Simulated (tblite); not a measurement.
**Geometry relaxation, with input and output: C5H6F4Si (part 1 of 2)**

The run: geometry relaxation of C5H6F4Si. Method and program: GFN2-xTB geometry optimisation, gas phase (tblite 0.8.0).

It belongs to a series of runs on one base structure; here: constitutional isomer.

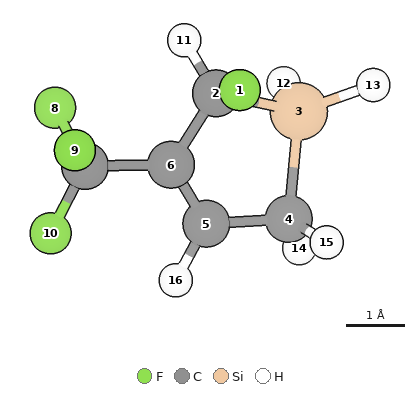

Figure 1. The structure as given in the input (ball-and-stick view, seen at a tilt; atoms are numbered from 1 in the order of the input). Bond lengths as drawn: C–C 1.28 to 1.53 Å, C–F 1.35 to 1.40 Å, C–H 1.10 to 1.13 Å, C–Si 1.87 to 1.88 Å and H–Si 1.47 Å.

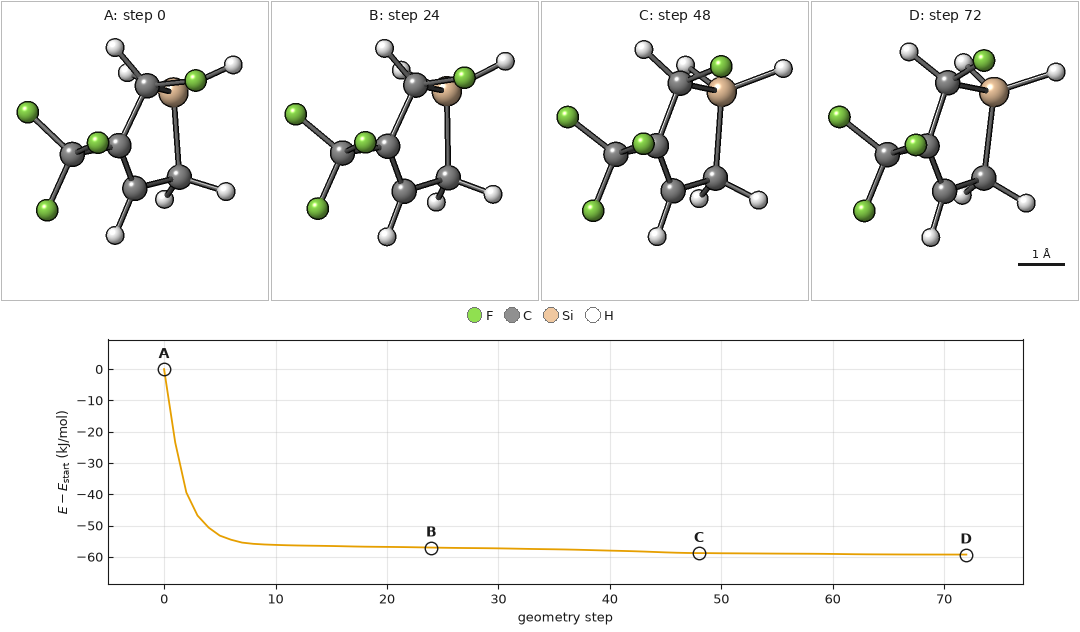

Figure 2. Frames of the relaxation (ball-and-stick view, seen at a tilt) above the curves, on which the letters mark them (steps are counted from 0).

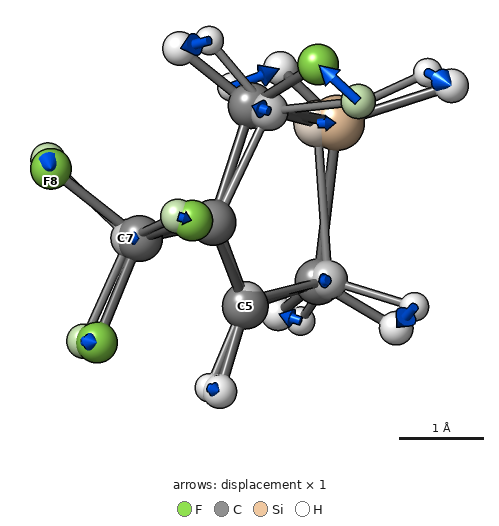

Figure 3. Start (faint) and end (solid) with the displacements as blue arrows, at true length (ball-and-stick view, seen at a tilt). The two geometries are laid on each other by the best rigid fit. The atom that moves furthest after the best rigid fit is F1 (0.65 Å). By element the largest moves are F 0.65 Å, H 0.64 Å, C 0.27 Å, Si 0.24 Å. Distances before and after: C2–Si3 1.871 → 1.931 Å, C5–C6 1.278 → 1.327 Å, C7–F8 1.396 → 1.347 Å, C5–H16 1.129 → 1.081 Å. Among the angles that change: C6–C7–F8 102.3° → 111.7°, F1–C2–H11 111.4° → 105.1°, F8–C7–F9 112.2° → 106.4°. Over 72 geometry steps the energy falls by 59.3 kJ/mol. The largest force component goes from 4.4 to 0.006 eV/Å. (Atoms are counted from 1 in the order of the input.)

The input and output of the run follow.

Input file
```
{"job": {"kind": "relax", "xc": "GFN2-xTB", "basis": "xTB"}, "charge": 0, "multiplicity": 1}
F      0.245100    -1.324600     1.757600
C      0.021700    -1.163100     0.390700
Si    -1.761600    -0.732300     0.022100
C     -1.441300     1.108700     0.204400
C     -0.009800     1.139500    -0.127700
C      0.691500     0.073200    -0.052800
C      2.186500     0.040200    -0.396300
F      2.234100    -0.904600    -1.422600
F      2.926300    -0.346000     0.701900
F      2.631000     1.220400    -0.878100
H      0.334500    -2.061700    -0.178600
H     -2.155400    -1.105700    -1.339300
H     -2.690800    -1.211200     1.058000
H     -2.006400     1.696800    -0.537200
H     -1.646200     1.456100     1.245600
H      0.433100     2.123200    -0.459100
```

The first line tells a small driver script what to run in tblite; the rest is the geometry in Å.

Launched with:
```bash
OMP_NUM_THREADS=1 python <driver script> task.json out
```

Output
```
step      E/eV     max force
  0    -935.65499    4.508
  1    -935.89782    3.542
  2    -936.06369    0.997
  3    -936.13985    0.900
  4    -936.17986    0.632
  5    -936.20640    0.326
  6    -936.21994    0.310
  7    -936.22953    0.299
  8    -936.23360    0.178
  9    -936.23577    0.101
 10    -936.23717    0.089
 11    -936.23830    0.092
 12    -936.23911    0.072
 13    -936.23969    0.058
 14    -936.24021    0.063
 15    -936.24082    0.070
 16    -936.24159    0.092
 17    -936.24241    0.079
 18    -936.24304    0.068
 19    -936.24345    0.056
 20    -936.24379    0.048
 21    -936.24418    0.058
 22    -936.24469    0.061
 23    -936.24530    0.088
 24    -936.24597    0.090
 25    -936.24659    0.066
 26    -936.24710    0.060
 27    -936.24748    0.054
 28    -936.24779    0.048
 29    -936.24814    0.049
 30    -936.24861    0.060
 31    -936.24925    0.059
 32    -936.24997    0.062
 33    -936.25064    0.066
 34    -936.25118    0.066
 35    -936.25170    0.061
 36    -936.25234    0.069
 37    -936.25313    0.114
 38    -936.25408    0.132
 39    -936.25510    0.107
 40    -936.25610    0.072
 41    -936.25701    0.075
 42    -936.25798    0.089
 43    -936.25915    0.115
 44    -936.26054    0.108
 45    -936.26196    0.091
 46    -936.26312    0.066
 47    -936.26390    0.067
 48    -936.26436    0.058
 49    -936.26447    0.065
 50    -936.26486    0.041
 51    -936.26505    0.037
 52    -936.26529    0.032
 53    -936.26550    0.036
 54    -936.26574    0.047
 55    -936.26596    0.032
 56    -936.26614    0.038
 57    -936.26629    0.039
 58    -936.26646    0.035
 59    -936.26672    0.041
 60    -936.26711    0.051
 61    -936.26762    0.062
 62    -936.26806    0.068
 63    -936.26835    0.040
 64    -936.26854    0.035
 65    -936.26870    0.031
 66    -936.26886    0.028
 67    -936.26897    0.020
 68    -936.26904    0.017
 69    -936.26909    0.014
 70    -936.26912    0.013
 71    -936.26915    0.013
 72    -936.26916    0.008
```

Trajectory as extended XYZ (Å, eV, eV/Å), 30 of the 73 frames kept, from step=0 to step=72
```
16
Properties=species:S:1:pos:R:3:forces:R:3 step=0 energy=-935.65499
F     0.2451   -1.3246    1.7576    0.0030  -0.3970  -0.2950
C     0.0217   -1.1631    0.3907    0.3480  -1.0240  -0.1110
Si   -1.7616   -0.7323    0.0221   -1.9330  -0.5640   0.3540
C    -1.4413    1.1087    0.2044   -0.8810   0.3950   0.0230
C    -0.0098    1.1395   -0.1277   -0.5730   4.4350  -0.5710
C     0.6915    0.0732   -0.0528    2.9210  -1.6110   0.0520
C     2.1865    0.0402   -0.3963   -1.3620  -0.7110   0.2210
F     2.2341   -0.9046   -1.4226    1.0830   0.8530   1.0170
F     2.9263   -0.3460    0.7019   -0.3680   0.3910  -1.8270
F     2.6310    1.2204   -0.8781    0.1660  -1.0630   0.3880
H     0.3345   -2.0617   -0.1786    0.3860   0.2540   0.7200
H    -2.1554   -1.1057   -1.3393    0.1260  -0.0050   0.0550
H    -2.6908   -1.2112    1.0580    0.1760  -0.0620  -0.1660
H    -2.0064    1.6968   -0.5372    0.1400   0.1170   0.6360
H    -1.6462    1.4561    1.2456    0.1840   0.0400  -0.9170
H     0.4331    2.1232   -0.4591   -0.4170  -1.0460   0.4230
16
Properties=species:S:1:pos:R:3:forces:R:3 step=2 energy=-936.06369
F     0.2450   -1.3368    1.7511   -0.0040  -0.3870  -0.1640
C     0.0269   -1.1813    0.3872   -0.2460   0.5100  -0.1050
Si   -1.8037   -0.7437    0.0302   -0.2090   0.0440   0.0520
C    -1.4583    1.1162    0.2024    0.2700  -0.2360  -0.2670
C    -0.0046    1.1917   -0.1327   -0.0140  -0.5090   0.2790
C     0.7237    0.0776   -0.0520   -0.8140   0.5330   0.2160
C     2.1589    0.0233   -0.3931   -0.2130  -0.0410  -0.1270
F     2.2653   -0.8857   -1.3991    0.8190   0.0720   0.2580
F     2.9200   -0.3376    0.6563    0.1290  -0.0450  -0.6810
F     2.6350    1.1930   -0.8679    0.1330  -0.4110   0.1390
H     0.3466   -2.0599   -0.1609    0.5080  -0.2640   0.2910
H    -2.1526   -1.1062   -1.3387    0.0100  -0.0540  -0.0520
H    -2.6893   -1.2147    1.0569   -0.2850  -0.2770   0.3070
H    -2.0063    1.7026   -0.5220   -0.2380   0.4000   0.1820
H    -1.6426    1.4585    1.2239    0.0030   0.2010  -0.2790
H     0.4284    2.1121   -0.4530    0.1520   0.4620  -0.0490
16
Properties=species:S:1:pos:R:3:forces:R:3 step=5 energy=-936.20640
F     0.2418   -1.3713    1.7356   -0.1130  -0.1040  -0.0060
C     0.0096   -1.1698    0.3773   -0.0380  -0.1680   0.0360
Si   -1.8348   -0.7476    0.0383   -0.0570  -0.0450   0.0720
C    -1.4591    1.1119    0.1826   -0.1700   0.1600  -0.0280
C    -0.0105    1.2070   -0.1236   -0.0030   0.0670  -0.1320
C     0.6993    0.0922   -0.0410    0.1500  -0.1230  -0.1760
C     2.1364    0.0173   -0.4008    0.3220  -0.0400  -0.0350
F     2.3361   -0.8848   -1.3818    0.0500  -0.1710  -0.1440
F     2.9345   -0.3460    0.6058    0.1080  -0.1670   0.2490
F     2.6458    1.1680   -0.8601   -0.0580   0.2590  -0.1060
H     0.3893   -2.0656   -0.1272    0.1520   0.1450   0.0610
H    -2.1519   -1.1115   -1.3420   -0.0400  -0.0430   0.0240
H    -2.7125   -1.2394    1.0815   -0.0880  -0.1160   0.0720
H    -2.0237    1.7364   -0.5007   -0.1170   0.1960   0.0030
H    -1.6413    1.4755    1.1939   -0.0380   0.0990  -0.0030
H     0.4333    2.1367   -0.4492   -0.0590   0.0510   0.1130
16
Properties=species:S:1:pos:R:3:forces:R:3 step=7 energy=-936.22953
F     0.2336   -1.3868    1.7317   -0.1100   0.0040   0.0730
C     0.0029   -1.1741    0.3762    0.1060   0.0260  -0.0010
Si   -1.8452   -0.7503    0.0446   -0.0500   0.0230   0.0530
C    -1.4679    1.1195    0.1750   -0.0260   0.0590   0.0040
C    -0.0127    1.2114   -0.1289    0.1020  -0.2650  -0.0950
C     0.7000    0.0890   -0.0485    0.0610   0.1290  -0.1240
C     2.1493    0.0140   -0.4053    0.1340  -0.0790   0.0020
F     2.3587   -0.8947   -1.3859   -0.0140   0.0500   0.0030
F     2.9452   -0.3583    0.6073   -0.0330   0.0100   0.0440
F     2.6453    1.1759   -0.8641   -0.0540  -0.0220   0.0060
H     0.4106   -2.0593   -0.1153    0.0570   0.0030  -0.0990
H    -2.1545   -1.1157   -1.3410   -0.0480  -0.0290   0.0870
H    -2.7244   -1.2536    1.0929    0.0230  -0.0360  -0.0470
H    -2.0359    1.7580   -0.4951   -0.0530   0.0870  -0.0310
H    -1.6435    1.4867    1.1861   -0.0280   0.0640   0.0380
H     0.4312    2.1472   -0.4412   -0.0670  -0.0240   0.0900
16
Properties=species:S:1:pos:R:3:forces:R:3 step=10 energy=-936.23717
F     0.2220   -1.3895    1.7347   -0.0440   0.0450  -0.0320
C     0.0083   -1.1733    0.3744   -0.0130  -0.0120  -0.0350
Si   -1.8484   -0.7477    0.0501    0.0560   0.0280   0.0080
C    -1.4712    1.1251    0.1727    0.0190  -0.0140  -0.0050
C    -0.0121    1.2021   -0.1383   -0.0580   0.0460   0.0010
C     0.7071    0.0875   -0.0570   -0.0220  -0.0600   0.0490
C     2.1593    0.0096   -0.4064   -0.0650   0.0210   0.0040
F     2.3658   -0.8950   -1.3882    0.0530   0.0090  -0.0050
F     2.9467   -0.3611    0.6121   -0.0050   0.0240  -0.0120
F     2.6431    1.1766   -0.8648    0.0480  -0.0330   0.0190
H     0.4210   -2.0563   -0.1200    0.0070   0.0050  -0.0360
H    -2.1602   -1.1198   -1.3325   -0.0530  -0.0250   0.0670
H    -2.7263   -1.2614    1.0928    0.0250  -0.0280  -0.0210
H    -2.0419    1.7701   -0.4952    0.0400  -0.0130   0.0150
H    -1.6454    1.4954    1.1857    0.0300   0.0300  -0.0340
H     0.4246    2.1467   -0.4314   -0.0170  -0.0230   0.0170
16
Properties=species:S:1:pos:R:3:forces:R:3 step=12 energy=-936.23911
F     0.2146   -1.3868    1.7337   -0.0120   0.0180  -0.0400
C     0.0098   -1.1738    0.3712   -0.0580  -0.0390  -0.0160
Si   -1.8461   -0.7449    0.0527    0.0060  -0.0270  -0.0020
C    -1.4710    1.1261    0.1718   -0.0100  -0.0070   0.0080
C    -0.0141    1.1991   -0.1413   -0.0060   0.0560   0.0410
C     0.7071    0.0859   -0.0569   -0.0200  -0.0140   0.0010
C     2.1581    0.0089   -0.4063    0.0100   0.0160  -0.0030
F     2.3716   -0.8934   -1.3886    0.0150  -0.0190  -0.0040
F     2.9461   -0.3596    0.6122   -0.0060  -0.0050   0.0270
F     2.6456    1.1735   -0.8633    0.0300   0.0410   0.0000
H     0.4247   -2.0555   -0.1249   -0.0050   0.0060   0.0030
H    -2.1663   -1.1230   -1.3243   -0.0530  -0.0220   0.0230
H    -2.7244   -1.2658    1.0905    0.0260  -0.0220   0.0020
H    -2.0408    1.7729   -0.4944    0.0290  -0.0210  -0.0080
H    -1.6438    1.5005    1.1832    0.0340   0.0200  -0.0130
H     0.4211    2.1449   -0.4270    0.0200   0.0180  -0.0180
16
Properties=species:S:1:pos:R:3:forces:R:3 step=15 energy=-936.24082
F     0.2066   -1.3831    1.7287    0.0050  -0.0190   0.0040
C     0.0059   -1.1766    0.3657    0.0400   0.0460  -0.0200
Si   -1.8455   -0.7457    0.0545   -0.0530   0.0010  -0.0120
C    -1.4712    1.1259    0.1721    0.0210   0.0060   0.0080
C    -0.0146    1.2007   -0.1387    0.0500  -0.0300   0.0010
C     0.7051    0.0850   -0.0586    0.0260   0.0390  -0.0520
C     2.1588    0.0100   -0.4065    0.0200  -0.0010   0.0060
F     2.3785   -0.8932   -1.3883   -0.0130   0.0180   0.0270
F     2.9440   -0.3587    0.6152   -0.0240   0.0010   0.0130
F     2.6507    1.1750   -0.8613   -0.0190  -0.0010   0.0150
H     0.4273   -2.0551   -0.1287   -0.0170  -0.0210   0.0040
H    -2.1794   -1.1292   -1.3151   -0.0540  -0.0200  -0.0310
H    -2.7195   -1.2732    1.0900    0.0080  -0.0230   0.0430
H    -2.0370    1.7731   -0.4956   -0.0060  -0.0160  -0.0300
H    -1.6384    1.5079    1.1804   -0.0040   0.0060   0.0270
H     0.4211    2.1462   -0.4253    0.0210   0.0140  -0.0030
16
Properties=species:S:1:pos:R:3:forces:R:3 step=17 energy=-936.24241
F     0.1993   -1.3805    1.7229    0.0200  -0.0180  -0.0010
C     0.0043   -1.1763    0.3581    0.0550   0.0540  -0.0160
Si   -1.8492   -0.7470    0.0548   -0.0120   0.0410  -0.0100
C    -1.4695    1.1261    0.1735    0.0400   0.0160  -0.0080
C    -0.0113    1.2027   -0.1354    0.0050  -0.0150  -0.0590
C     0.7059    0.0856   -0.0649    0.0270   0.0030  -0.0050
C     2.1617    0.0119   -0.4061   -0.0210  -0.0020   0.0140
F     2.3836   -0.8921   -1.3858    0.0130   0.0210   0.0130
F     2.9395   -0.3578    0.6209   -0.0100   0.0120  -0.0020
F     2.6548    1.1781   -0.8579   -0.0180  -0.0350   0.0230
H     0.4273   -2.0564   -0.1323   -0.0220  -0.0110   0.0000
H    -2.1990   -1.1376   -1.3086   -0.0450  -0.0040  -0.0380
H    -2.7130   -1.2828    1.0937    0.0000  -0.0140   0.0600
H    -2.0327    1.7705   -0.5001   -0.0070  -0.0180  -0.0050
H    -1.6327    1.5159    1.1802   -0.0330  -0.0200   0.0060
H     0.4235    2.1488   -0.4244    0.0080  -0.0090   0.0260
16
Properties=species:S:1:pos:R:3:forces:R:3 step=20 energy=-936.24379
F     0.1960   -1.3797    1.7172    0.0280   0.0000  -0.0130
C     0.0058   -1.1731    0.3509   -0.0380  -0.0270   0.0100
Si   -1.8531   -0.7453    0.0544    0.0120  -0.0100   0.0040
C    -1.4654    1.1275    0.1736   -0.0180  -0.0100  -0.0220
C    -0.0084    1.2035   -0.1383   -0.0150   0.0090  -0.0220
C     0.7083    0.0866   -0.0699   -0.0150  -0.0120   0.0180
C     2.1628    0.0128   -0.4045    0.0080  -0.0070   0.0050
F     2.3895   -0.8898   -1.3831    0.0250  -0.0070  -0.0080
F     2.9352   -0.3561    0.6263    0.0110  -0.0010   0.0160
F     2.6569    1.1785   -0.8532    0.0080   0.0100   0.0050
H     0.4248   -2.0578   -0.1353   -0.0130   0.0150  -0.0140
H    -2.2196   -1.1441   -1.3061   -0.0180   0.0270   0.0230
H    -2.7063   -1.2911    1.1021    0.0390   0.0260   0.0100
H    -2.0296    1.7666   -0.5040   -0.0090   0.0070   0.0030
H    -1.6314    1.5199    1.1796   -0.0180  -0.0270  -0.0250
H     0.4269    2.1506   -0.4212    0.0130   0.0060   0.0120
16
Properties=species:S:1:pos:R:3:forces:R:3 step=22 energy=-936.24469
F     0.1979   -1.3800    1.7129    0.0160  -0.0050   0.0090
C     0.0042   -1.1725    0.3476   -0.0260  -0.0280   0.0090
Si   -1.8544   -0.7442    0.0545   -0.0110  -0.0380   0.0050
C    -1.4640    1.1276    0.1707   -0.0450  -0.0220  -0.0250
C    -0.0081    1.2037   -0.1441    0.0140  -0.0160   0.0520
C     0.7083    0.0864   -0.0708   -0.0170   0.0090  -0.0310
C     2.1636    0.0124   -0.4027    0.0300  -0.0030   0.0020
F     2.3962   -0.8887   -1.3820    0.0050  -0.0040   0.0140
F     2.9338   -0.3549    0.6305    0.0040  -0.0100   0.0120
F     2.6584    1.1785   -0.8492    0.0060   0.0240   0.0020
H     0.4216   -2.0574   -0.1385   -0.0050   0.0020  -0.0320
H    -2.2339   -1.1446   -1.3033   -0.0020   0.0330   0.0440
H    -2.6985   -1.2931    1.1096    0.0450   0.0400  -0.0070
H    -2.0294    1.7652   -0.5059   -0.0250   0.0290  -0.0200
H    -1.6337    1.5185    1.1765    0.0070  -0.0160  -0.0210
H     0.4304    2.1520   -0.4173    0.0050   0.0050  -0.0110
16
Properties=species:S:1:pos:R:3:forces:R:3 step=25 energy=-936.24659
F     0.2020   -1.3805    1.7022   -0.0030  -0.0240  -0.0020
C    -0.0007   -1.1739    0.3381    0.0600   0.0150  -0.0240
Si   -1.8581   -0.7455    0.0555    0.0080   0.0110   0.0090
C    -1.4654    1.1255    0.1604    0.0000   0.0140  -0.0140
C    -0.0065    1.2039   -0.1489   -0.0020  -0.0140   0.0600
C     0.7077    0.0849   -0.0788    0.0110   0.0000  -0.0310
C     2.1684    0.0126   -0.3977   -0.0120   0.0170   0.0050
F     2.4137   -0.8860   -1.3763   -0.0070   0.0030   0.0350
F     2.9296   -0.3531    0.6432   -0.0130  -0.0050  -0.0110
F     2.6640    1.1817   -0.8384   -0.0030  -0.0040   0.0140
H     0.4132   -2.0569   -0.1525    0.0070  -0.0250  -0.0290
H    -2.2730   -1.1437   -1.2890    0.0080   0.0060  -0.0070
H    -2.6732   -1.2948    1.1283   -0.0150   0.0210   0.0440
H    -2.0310    1.7649   -0.5145   -0.0140   0.0150  -0.0280
H    -1.6364    1.5153    1.1662    0.0100   0.0040  -0.0070
H     0.4381    2.1546   -0.4093   -0.0370  -0.0340  -0.0150
16
Properties=species:S:1:pos:R:3:forces:R:3 step=27 energy=-936.24748
F     0.2039   -1.3823    1.6970    0.0040  -0.0250  -0.0360
C     0.0006   -1.1745    0.3321    0.0180  -0.0080  -0.0270
Si   -1.8590   -0.7460    0.0568    0.0190   0.0190   0.0150
C    -1.4668    1.1254    0.1546    0.0130   0.0170   0.0090
C    -0.0060    1.2032   -0.1464   -0.0230   0.0060  -0.0160
C     0.7081    0.0840   -0.0846    0.0070  -0.0090   0.0280
C     2.1703    0.0138   -0.3950   -0.0170   0.0100   0.0030
F     2.4210   -0.8847   -1.3714    0.0000  -0.0050   0.0060
F     2.9268   -0.3527    0.6489   -0.0110   0.0040   0.0040
F     2.6665    1.1836   -0.8325    0.0040   0.0000   0.0110
H     0.4097   -2.0583   -0.1616    0.0160  -0.0150  -0.0100
H    -2.2902   -1.1424   -1.2822    0.0120  -0.0060  -0.0190
H    -2.6619   -1.2932    1.1396   -0.0220   0.0190   0.0450
H    -2.0327    1.7660   -0.5207    0.0200  -0.0100  -0.0070
H    -1.6369    1.5139    1.1607   -0.0090   0.0190   0.0010
H     0.4390    2.1534   -0.4069   -0.0320  -0.0170  -0.0060
16
Properties=species:S:1:pos:R:3:forces:R:3 step=30 energy=-936.24861
F     0.2085   -1.3901    1.6874    0.0110  -0.0340  -0.0150
C     0.0038   -1.1772    0.3235   -0.0520  -0.0300   0.0030
Si   -1.8583   -0.7452    0.0606   -0.0330  -0.0280   0.0030
C    -1.4680    1.1267    0.1500   -0.0160  -0.0290   0.0270
C    -0.0080    1.2013   -0.1460    0.0100  -0.0080  -0.0400
C     0.7084    0.0833   -0.0864   -0.0170   0.0080   0.0050
C     2.1705    0.0158   -0.3917    0.0190  -0.0140   0.0070
F     2.4272   -0.8842   -1.3653   -0.0070   0.0080  -0.0140
F     2.9229   -0.3520    0.6546   -0.0030   0.0110   0.0280
F     2.6688    1.1856   -0.8255    0.0020   0.0060  -0.0020
H     0.4094   -2.0619   -0.1725    0.0190   0.0130  -0.0170
H    -2.3010   -1.1396   -1.2782    0.0240  -0.0040   0.0320
H    -2.6540   -1.2850    1.1572    0.0170   0.0370  -0.0160
H    -2.0323    1.7665   -0.5280    0.0290  -0.0210   0.0030
H    -1.6400    1.5147    1.1555   -0.0130   0.0410   0.0100
H     0.4348    2.1504   -0.4064    0.0110   0.0420  -0.0130
```

The GFN2-xTB geometry optimisation behind this (16 atoms in its input) took 0.94 s on one thread of Arm Neoverse N1, with a peak memory of 0.18 GiB. The host was shared with other jobs.
